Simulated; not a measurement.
# Run report: TaH3SCl3OF, molecular dynamics (part 1 of 4)

TaH3SCl3OF, computed with RKS PBE/def2-SVP.

It belongs to a series of runs on one base structure; here: dynamics from the highest image of the converged band. Figures and captions count atoms from 1; the log counts them from 0 in places.

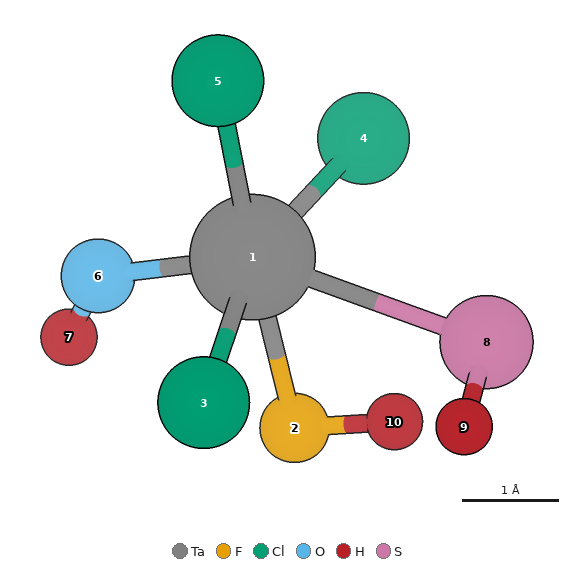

**Figure 1.** The input geometry (ball-and-stick view, seen at a tilt; atoms are numbered from 1 in the order of the input). Sticks mark near contacts. Bond lengths as drawn: Cl–Ta 2.30 to 2.36 Å, F–H 1.15 Å, F–Ta 2.23 Å, H–O 0.98 Å, H–S 1.37 Å, O–Ta 1.88 Å and S–Ta 2.61 Å.

**Input**
```yaml
crystal:
  periodic: [false, false, false]
  atoms:
    - { symbol: Ta, position_ang: [-0.364644, 0.42913, 0.360194] }
    - { symbol: F, position_ang: [1.575481, -0.644852, 0.569966] }
    - { symbol: Cl, position_ang: [-0.538001, 0.316532, 2.70896] }
    - { symbol: Cl, position_ang: [0.356188, 0.962977, -1.813912] }
    - { symbol: Cl, position_ang: [-2.32172, 1.621357, 0.149409] }
    - { symbol: O, position_ang: [-0.876475, -1.342663, 0.014854] }
    - { symbol: H, position_ang: [-0.383166, -2.185225, -0.00806] }
    - { symbol: S, position_ang: [1.633255, 2.038606, 0.855171] }
    - { symbol: H, position_ang: [1.56988, 2.02434, 2.218636] }
    - { symbol: H, position_ang: [2.004802, 0.404598, 0.733682] }
basis:
  gaussian: { orbitals: def2-SVP }
hamiltonian:
  xc: pbe
md:
  timestep: 0.5
  n_steps: 200
  ensemble: nve
  temperature: 300.0
  initial_velocities: maxwell_boltzmann
  seed: 7909
```

Run on 4 threads of Arm Neoverse V1, 24 GiB of memory available, shared host.

Run as:
```bash
dft run input.yaml --threads 4 --pin off --max-ram 5120MiB --backend cpu --events-out ev --progress --plain --runs-dir out
```

**Output**
```
Engine: dft, aarch64-unknown-linux-gnu
Functional definition: PBE
  parameter kappa = 0.804
  parameter beta = 0.06672455060314922
  exchange = pbe_x(kappa = kappa, mu = beta*pi^2/3)
  correlation = pbe_c(beta = beta)
1559 factors; their error is unknown
mean field evaluation 1: about -54725.4484 eV, gradient 6.6e1 eV
mean field evaluation 2: about -54559.6036 eV, gradient 2.6e2 eV
mean field evaluation 4: about -54732.4662 eV, gradient 1.9e1 eV
mean field evaluation 8: about -54733.3783 eV, gradient 3.8e-1 eV
mean field evaluation 16: about -54733.2857 eV, gradient 2.0e-3 eV
mean field -54733.28572239 eV, -2011.4111507444 hartree, gradient 5.8e-5 eV, S^2 0.000000; 0 other end points of the search recorded, 0 dependent functions left out
the calculation of the forces begins
reference -54733.28578774 eV, -2011.4111531459 hartree; 50, 50 occupied and 97, 97 virtual orbitals, 1559 factors
md step     0: t =     0.00 fs  T =   300.0 K  F+E_penalty+E_count = -54733.28572239 eV  E_kin = 0.310224 eV  conserved = -54732.97549840 eV  (33 SCF iters)
these checks for a lower state are left out or cut short: starts, cluster_reference, orbital_swaps, neighbouring_geometries, increment
1559 factors; their error is unknown
mean field -54733.28367314 eV, -2011.4110754358 hartree, gradient 1.7e-5 eV, S^2 0.000000; 0 other end points of the search recorded, 0 dependent functions left out
the calculation of the forces begins
reference -54733.28373851 eV, -2011.4110778379 hartree; 50, 50 occupied and 97, 97 virtual orbitals, 1559 factors
md step     1: t =     0.50 fs  T =   298.0 K  F+E_penalty+E_count = -54733.28367314 eV  E_kin = 0.308195 eV  conserved = -54732.97547837 eV  (33 SCF iters)
[... from here on the SCF iterations and repeated set-up lines of each step are left out, up to the last step ...]
md step     2: t =     1.00 fs  T =   292.4 K  F+E_penalty+E_count = -54733.27781112 eV  E_kin = 0.302393 eV  conserved = -54732.97541818 eV  (32 SCF iters)
md step     3: t =     1.50 fs  T =   284.1 K  F+E_penalty+E_count = -54733.26908996 eV  E_kin = 0.293757 eV  conserved = -54732.97533253 eV  (33 SCF iters)
md step     4: t =     2.00 fs  T =   274.3 K  F+E_penalty+E_count = -54733.25886158 eV  E_kin = 0.283618 eV  conserved = -54732.97524358 eV  (33 SCF iters)
md step     5: t =     2.50 fs  T =   264.3 K  F+E_penalty+E_count = -54733.24852439 eV  E_kin = 0.273349 eV  conserved = -54732.97517516 eV  (32 SCF iters)
md step     6: t =     3.00 fs  T =   255.3 K  F+E_penalty+E_count = -54733.23916048 eV  E_kin = 0.264017 eV  conserved = -54732.97514309 eV  (32 SCF iters)
md step     7: t =     3.50 fs  T =   247.7 K  F+E_penalty+E_count = -54733.23129153 eV  E_kin = 0.256141 eV  conserved = -54732.97515020 eV  (33 SCF iters)
md step     8: t =     4.00 fs  T =   241.4 K  F+E_penalty+E_count = -54733.22483331 eV  E_kin = 0.249647 eV  conserved = -54732.97518615 eV  (33 SCF iters)
md step     9: t =     4.50 fs  T =   236.0 K  F+E_penalty+E_count = -54733.21925042 eV  E_kin = 0.244018 eV  conserved = -54732.97523274 eV  (33 SCF iters)
md step    10: t =     5.00 fs  T =   230.7 K  F+E_penalty+E_count = -54733.21383263 eV  E_kin = 0.238561 eV  conserved = -54732.97527134 eV  (33 SCF iters)
md step    11: t =     5.50 fs  T =   225.0 K  F+E_penalty+E_count = -54733.20797768 eV  E_kin = 0.232688 eV  conserved = -54732.97528987 eV  (32 SCF iters)
md step    12: t =     6.00 fs  T =   218.6 K  F+E_penalty+E_count = -54733.20138092 eV  E_kin = 0.226096 eV  conserved = -54732.97528493 eV  (33 SCF iters)
md step    13: t =     6.50 fs  T =   211.6 K  F+E_penalty+E_count = -54733.19409289 eV  E_kin = 0.218832 eV  conserved = -54732.97526056 eV  (33 SCF iters)
md step    14: t =     7.00 fs  T =   204.3 K  F+E_penalty+E_count = -54733.18646323 eV  E_kin = 0.211239 eV  conserved = -54732.97522448 eV  (32 SCF iters)
md step    15: t =     7.50 fs  T =   197.1 K  F+E_penalty+E_count = -54733.17902599 eV  E_kin = 0.203841 eV  conserved = -54732.97518459 eV  (33 SCF iters)
md step    16: t =     8.00 fs  T =   190.7 K  F+E_penalty+E_count = -54733.17238087 eV  E_kin = 0.197234 eV  conserved = -54732.97514658 eV  (33 SCF iters)
md step    17: t =     8.50 fs  T =   185.7 K  F+E_penalty+E_count = -54733.16710285 eV  E_kin = 0.191989 eV  conserved = -54732.97511432 eV  (33 SCF iters)
md step    18: t =     9.00 fs  T =   182.4 K  F+E_penalty+E_count = -54733.16367888 eV  E_kin = 0.188588 eV  conserved = -54732.97509125 eV  (33 SCF iters)
md step    19: t =     9.50 fs  T =   181.2 K  F+E_penalty+E_count = -54733.16245083 eV  E_kin = 0.187369 eV  conserved = -54732.97508167 eV  (33 SCF iters)
md step    20: t =    10.00 fs  T =   182.2 K  F+E_penalty+E_count = -54733.16354521 eV  E_kin = 0.188454 eV  conserved = -54732.97509111 eV  (34 SCF iters)
md step    21: t =    10.50 fs  T =   185.4 K  F+E_penalty+E_count = -54733.16679138 eV  E_kin = 0.191668 eV  conserved = -54732.97512348 eV  (32 SCF iters)
md step    22: t =    11.00 fs  T =   190.0 K  F+E_penalty+E_count = -54733.17166478 eV  E_kin = 0.196487 eV  conserved = -54732.97517800 eV  (33 SCF iters)
md step    23: t =    11.50 fs  T =   195.4 K  F+E_penalty+E_count = -54733.17730579 eV  E_kin = 0.202059 eV  conserved = -54732.97524667 eV  (33 SCF iters)
md step    24: t =    12.00 fs  T =   200.5 K  F+E_penalty+E_count = -54733.18265051 eV  E_kin = 0.207336 eV  conserved = -54732.97531453 eV  (34 SCF iters)
md step    25: t =    12.50 fs  T =   204.3 K  F+E_penalty+E_count = -54733.18666490 eV  E_kin = 0.211301 eV  conserved = -54732.97536378 eV  (33 SCF iters)
md step    26: t =    13.00 fs  T =   206.2 K  F+E_penalty+E_count = -54733.18862081 eV  E_kin = 0.213242 eV  conserved = -54732.97537926 eV  (34 SCF iters)
md step    27: t =    13.50 fs  T =   206.0 K  F+E_penalty+E_count = -54733.18832401 eV  E_kin = 0.212969 eV  conserved = -54732.97535475 eV  (34 SCF iters)
md step    28: t =    14.00 fs  T =   204.0 K  F+E_penalty+E_count = -54733.18620418 eV  E_kin = 0.210909 eV  conserved = -54732.97529564 eV  (34 SCF iters)
md step    29: t =    14.50 fs  T =   201.1 K  F+E_penalty+E_count = -54733.18321903 eV  E_kin = 0.207999 eV  conserved = -54732.97521993 eV  (34 SCF iters)
md step    30: t =    15.00 fs  T =   198.7 K  F+E_penalty+E_count = -54733.18057427 eV  E_kin = 0.205423 eV  conserved = -54732.97515163 eV  (33 SCF iters)
md step    31: t =    15.50 fs  T =   197.5 K  F+E_penalty+E_count = -54733.17934094 eV  E_kin = 0.204226 eV  conserved = -54732.97511462 eV  (33 SCF iters)
md step    32: t =    16.00 fs  T =   198.2 K  F+E_penalty+E_count = -54733.18008938 eV  E_kin = 0.204967 eV  conserved = -54732.97512255 eV  (33 SCF iters)
md step    33: t =    16.50 fs  T =   200.7 K  F+E_penalty+E_count = -54733.18268125 eV  E_kin = 0.207508 eV  conserved = -54732.97517333 eV  (33 SCF iters)
md step    34: t =    17.00 fs  T =   204.1 K  F+E_penalty+E_count = -54733.18630412 eV  E_kin = 0.211054 eV  conserved = -54732.97524980 eV  (33 SCF iters)
md step    35: t =    17.50 fs  T =   207.3 K  F+E_penalty+E_count = -54733.18973704 eV  E_kin = 0.214410 eV  conserved = -54732.97532663 eV  (33 SCF iters)
md step    36: t =    18.00 fs  T =   209.2 K  F+E_penalty+E_count = -54733.19173951 eV  E_kin = 0.216359 eV  conserved = -54732.97538091 eV  (33 SCF iters)
md step    37: t =    18.50 fs  T =   208.9 K  F+E_penalty+E_count = -54733.19140874 eV  E_kin = 0.216008 eV  conserved = -54732.97540049 eV  (33 SCF iters)
md step    38: t =    19.00 fs  T =   206.0 K  F+E_penalty+E_count = -54733.18838012 eV  E_kin = 0.212995 eV  conserved = -54732.97538531 eV  (33 SCF iters)
md step    39: t =    19.50 fs  T =   200.6 K  F+E_penalty+E_count = -54733.18283355 eV  E_kin = 0.207488 eV  conserved = -54732.97534544 eV  (32 SCF iters)
md step    40: t =    20.00 fs  T =   193.5 K  F+E_penalty+E_count = -54733.17534820 eV  E_kin = 0.200054 eV  conserved = -54732.97529370 eV  (33 SCF iters)
md step    41: t =    20.50 fs  T =   185.2 K  F+E_penalty+E_count = -54733.16670457 eV  E_kin = 0.191464 eV  conserved = -54732.97524107 eV  (33 SCF iters)
md step    42: t =    21.00 fs  T =   176.5 K  F+E_penalty+E_count = -54733.15771510 eV  E_kin = 0.182521 eV  conserved = -54732.97519384 eV  (33 SCF iters)
md step    43: t =    21.50 fs  T =   168.2 K  F+E_penalty+E_count = -54733.14912020 eV  E_kin = 0.173965 eV  conserved = -54732.97515497 eV  (32 SCF iters)
md step    44: t =    22.00 fs  T =   160.9 K  F+E_penalty+E_count = -54733.14153349 eV  E_kin = 0.166407 eV  conserved = -54732.97512687 eV  (33 SCF iters)
md step    45: t =    22.50 fs  T =   155.0 K  F+E_penalty+E_count = -54733.13539883 eV  E_kin = 0.160286 eV  conserved = -54732.97511286 eV  (33 SCF iters)
md step    46: t =    23.00 fs  T =   150.7 K  F+E_penalty+E_count = -54733.13093592 eV  E_kin = 0.155819 eV  conserved = -54732.97511679 eV  (32 SCF iters)
md step    47: t =    23.50 fs  T =   147.9 K  F+E_penalty+E_count = -54733.12808057 eV  E_kin = 0.152940 eV  conserved = -54732.97514100 eV  (33 SCF iters)
md step    48: t =    24.00 fs  T =   146.3 K  F+E_penalty+E_count = -54733.12645048 eV  E_kin = 0.151267 eV  conserved = -54732.97518397 eV  (33 SCF iters)
md step    49: t =    24.50 fs  T =   145.2 K  F+E_penalty+E_count = -54733.12537327 eV  E_kin = 0.150135 eV  conserved = -54732.97523859 eV  (34 SCF iters)
md step    50: t =    25.00 fs  T =   143.8 K  F+E_penalty+E_count = -54733.12400209 eV  E_kin = 0.148710 eV  conserved = -54732.97529230 eV  (34 SCF iters)
md step    51: t =    25.50 fs  T =   141.4 K  F+E_penalty+E_count = -54733.12151586 eV  E_kin = 0.146187 eV  conserved = -54732.97532923 eV  (33 SCF iters)
md step    52: t =    26.00 fs  T =   137.4 K  F+E_penalty+E_count = -54733.11736750 eV  E_kin = 0.142033 eV  conserved = -54732.97533470 eV  (33 SCF iters)
md step    53: t =    26.50 fs  T =   131.7 K  F+E_penalty+E_count = -54733.11150943 eV  E_kin = 0.136208 eV  conserved = -54732.97530115 eV  (34 SCF iters)
md step    54: t =    27.00 fs  T =   125.0 K  F+E_penalty+E_count = -54733.10450572 eV  E_kin = 0.129273 eV  conserved = -54732.97523246 eV  (33 SCF iters)
md step    55: t =    27.50 fs  T =   118.3 K  F+E_penalty+E_count = -54733.09745831 eV  E_kin = 0.122312 eV  conserved = -54732.97514680 eV  (34 SCF iters)
md step    56: t =    28.00 fs  T =   112.8 K  F+E_penalty+E_count = -54733.09172383 eV  E_kin = 0.116653 eV  conserved = -54732.97507098 eV  (34 SCF iters)
md step    57: t =    28.50 fs  T =   109.7 K  F+E_penalty+E_count = -54733.08849607 eV  E_kin = 0.113465 eV  conserved = -54732.97503079 eV  (32 SCF iters)
md step    58: t =    29.00 fs  T =   109.6 K  F+E_penalty+E_count = -54733.08840369 eV  E_kin = 0.113363 eV  conserved = -54732.97504094 eV  (34 SCF iters)
md step    59: t =    29.50 fs  T =   112.4 K  F+E_penalty+E_count = -54733.09128780 eV  E_kin = 0.116190 eV  conserved = -54732.97509786 eV  (33 SCF iters)
md step    60: t =    30.00 fs  T =   117.1 K  F+E_penalty+E_count = -54733.09625835 eV  E_kin = 0.121077 eV  conserved = -54732.97518150 eV  (34 SCF iters)
md step    61: t =    30.50 fs  T =   122.6 K  F+E_penalty+E_count = -54733.10200031 eV  E_kin = 0.126736 eV  conserved = -54732.97526436 eV  (34 SCF iters)
md step    62: t =    31.00 fs  T =   127.5 K  F+E_penalty+E_count = -54733.10719403 eV  E_kin = 0.131870 eV  conserved = -54732.97532373 eV  (33 SCF iters)
md step    63: t =    31.50 fs  T =   131.1 K  F+E_penalty+E_count = -54733.11087843 eV  E_kin = 0.135531 eV  conserved = -54732.97534715 eV  (33 SCF iters)
md step    64: t =    32.00 fs  T =   132.8 K  F+E_penalty+E_count = -54733.11264639 eV  E_kin = 0.137311 eV  conserved = -54732.97533560 eV  (33 SCF iters)
md step    65: t =    32.50 fs  T =   132.8 K  F+E_penalty+E_count = -54733.11263911 eV  E_kin = 0.137340 eV  conserved = -54732.97529944 eV  (34 SCF iters)
md step    66: t =    33.00 fs  T =   131.7 K  F+E_penalty+E_count = -54733.11139165 eV  E_kin = 0.136139 eV  conserved = -54732.97525302 eV  (32 SCF iters)
md step    67: t =    33.50 fs  T =   130.0 K  F+E_penalty+E_count = -54733.10961360 eV  E_kin = 0.134404 eV  conserved = -54732.97520919 eV  (34 SCF iters)
md step    68: t =    34.00 fs  T =   128.4 K  F+E_penalty+E_count = -54733.10798662 eV  E_kin = 0.132810 eV  conserved = -54732.97517664 eV  (34 SCF iters)
md step    69: t =    34.50 fs  T =   127.5 K  F+E_penalty+E_count = -54733.10702744 eV  E_kin = 0.131869 eV  conserved = -54732.97515845 eV  (34 SCF iters)
md step    70: t =    35.00 fs  T =   127.5 K  F+E_penalty+E_count = -54733.10703158 eV  E_kin = 0.131877 eV  conserved = -54732.97515428 eV  (33 SCF iters)
md step    71: t =    35.50 fs  T =   128.5 K  F+E_penalty+E_count = -54733.10807501 eV  E_kin = 0.132913 eV  conserved = -54732.97516219 eV  (34 SCF iters)
md step    72: t =    36.00 fs  T =   130.4 K  F+E_penalty+E_count = -54733.11003948 eV  E_kin = 0.134858 eV  conserved = -54732.97518145 eV  (32 SCF iters)
md step    73: t =    36.50 fs  T =   132.9 K  F+E_penalty+E_count = -54733.11262623 eV  E_kin = 0.137414 eV  conserved = -54732.97521232 eV  (32 SCF iters)
md step    74: t =    37.00 fs  T =   135.5 K  F+E_penalty+E_count = -54733.11535403 eV  E_kin = 0.140099 eV  conserved = -54732.97525458 eV  (32 SCF iters)
md step    75: t =    37.50 fs  T =   137.6 K  F+E_penalty+E_count = -54733.11756771 eV  E_kin = 0.142263 eV  conserved = -54732.97530434 eV  (33 SCF iters)
md step    76: t =    38.00 fs  T =   138.4 K  F+E_penalty+E_count = -54733.11850508 eV  E_kin = 0.143154 eV  conserved = -54732.97535154 eV  (33 SCF iters)
md step    77: t =    38.50 fs  T =   137.4 K  F+E_penalty+E_count = -54733.11745522 eV  E_kin = 0.142073 eV  conserved = -54732.97538179 eV  (33 SCF iters)
md step    78: t =    39.00 fs  T =   134.0 K  F+E_penalty+E_count = -54733.11398585 eV  E_kin = 0.138606 eV  conserved = -54732.97538021 eV  (34 SCF iters)
md step    79: t =    39.50 fs  T =   128.4 K  F+E_penalty+E_count = -54733.10816610 eV  E_kin = 0.132827 eV  conserved = -54732.97533928 eV  (33 SCF iters)
md step    80: t =    40.00 fs  T =   121.3 K  F+E_penalty+E_count = -54733.10067412 eV  E_kin = 0.125410 eV  conserved = -54732.97526410 eV  (33 SCF iters)
md step    81: t =    40.50 fs  T =   113.7 K  F+E_penalty+E_count = -54733.09270931 eV  E_kin = 0.117535 eV  conserved = -54732.97517385 eV  (33 SCF iters)
md step    82: t =    41.00 fs  T =   107.0 K  F+E_penalty+E_count = -54733.08569592 eV  E_kin = 0.110601 eV  conserved = -54732.97509507 eV  (34 SCF iters)
md step    83: t =    41.50 fs  T =   102.3 K  F+E_penalty+E_count = -54733.08086566 eV  E_kin = 0.105812 eV  conserved = -54732.97505354 eV  (33 SCF iters)
md step    84: t =    42.00 fs  T =   100.4 K  F+E_penalty+E_count = -54733.07886214 eV  E_kin = 0.103799 eV  conserved = -54732.97506328 eV  (32 SCF iters)
md step    85: t =    42.50 fs  T =   101.0 K  F+E_penalty+E_count = -54733.07952578 eV  E_kin = 0.104405 eV  conserved = -54732.97512101 eV  (33 SCF iters)
md step    86: t =    43.00 fs  T =   103.2 K  F+E_penalty+E_count = -54733.08194637 eV  E_kin = 0.106739 eV  conserved = -54732.97520704 eV  (33 SCF iters)
md step    87: t =    43.50 fs  T =   105.9 K  F+E_penalty+E_count = -54733.08476694 eV  E_kin = 0.109474 eV  conserved = -54732.97529274 eV  (33 SCF iters)
md step    88: t =    44.00 fs  T =   107.6 K  F+E_penalty+E_count = -54733.08662455 eV  E_kin = 0.111273 eV  conserved = -54732.97535187 eV  (33 SCF iters)
md step    89: t =    44.50 fs  T =   107.5 K  F+E_penalty+E_count = -54733.08656562 eV  E_kin = 0.111198 eV  conserved = -54732.97536803 eV  (33 SCF iters)
md step    90: t =    45.00 fs  T =   105.4 K  F+E_penalty+E_count = -54733.08430336 eV  E_kin = 0.108964 eV  conserved = -54732.97533982 eV  (33 SCF iters)
md step    91: t =    45.50 fs  T =   101.5 K  F+E_penalty+E_count = -54733.08024508 eV  E_kin = 0.104966 eV  conserved = -54732.97527948 eV  (33 SCF iters)
md step    92: t =    46.00 fs  T =    96.8 K  F+E_penalty+E_count = -54733.07530698 eV  E_kin = 0.100100 eV  conserved = -54732.97520729 eV  (32 SCF iters)
md step    93: t =    46.50 fs  T =    92.3 K  F+E_penalty+E_count = -54733.07060195 eV  E_kin = 0.095458 eV  conserved = -54732.97514381 eV  (32 SCF iters)
md step    94: t =    47.00 fs  T =    89.0 K  F+E_penalty+E_count = -54733.06711922 eV  E_kin = 0.092016 eV  conserved = -54732.97510335 eV  (34 SCF iters)
md step    95: t =    47.50 fs  T =    87.4 K  F+E_penalty+E_count = -54733.06549836 eV  E_kin = 0.090407 eV  conserved = -54732.97509117 eV  (33 SCF iters)
md step    96: t =    48.00 fs  T =    87.8 K  F+E_penalty+E_count = -54733.06594430 eV  E_kin = 0.090841 eV  conserved = -54732.97510349 eV  (34 SCF iters)
md step    97: t =    48.50 fs  T =    90.1 K  F+E_penalty+E_count = -54733.06827283 eV  E_kin = 0.093139 eV  conserved = -54732.97513380 eV  (34 SCF iters)
md step    98: t =    49.00 fs  T =    93.7 K  F+E_penalty+E_count = -54733.07201986 eV  E_kin = 0.096846 eV  conserved = -54732.97517352 eV  (34 SCF iters)
md step    99: t =    49.50 fs  T =    98.0 K  F+E_penalty+E_count = -54733.07656557 eV  E_kin = 0.101348 eV  conserved = -54732.97521712 eV  (34 SCF iters)
md step   100: t =    50.00 fs  T =   102.5 K  F+E_penalty+E_count = -54733.08122820 eV  E_kin = 0.105968 eV  conserved = -54732.97526050 eV  (34 SCF iters)
md step   101: t =    50.50 fs  T =   106.4 K  F+E_penalty+E_count = -54733.08533422 eV  E_kin = 0.110035 eV  conserved = -54732.97529948 eV  (34 SCF iters)
md step   102: t =    51.00 fs  T =   109.2 K  F+E_penalty+E_count = -54733.08828751 eV  E_kin = 0.112959 eV  conserved = -54732.97532839 eV  (34 SCF iters)
md step   103: t =    51.50 fs  T =   110.6 K  F+E_penalty+E_count = -54733.08966005 eV  E_kin = 0.114320 eV  conserved = -54732.97533979 eV  (33 SCF iters)
md step   104: t =    52.00 fs  T =   110.2 K  F+E_penalty+E_count = -54733.08930528 eV  E_kin = 0.113979 eV  conserved = -54732.97532675 eV  (33 SCF iters)
```

Timing: the PBE/def2-SVP dynamics run behind this (10 atoms in its input) took 8.8 min of wall time on 4 threads of Arm Neoverse V1. The machine was shared with other jobs. The program was a development build.
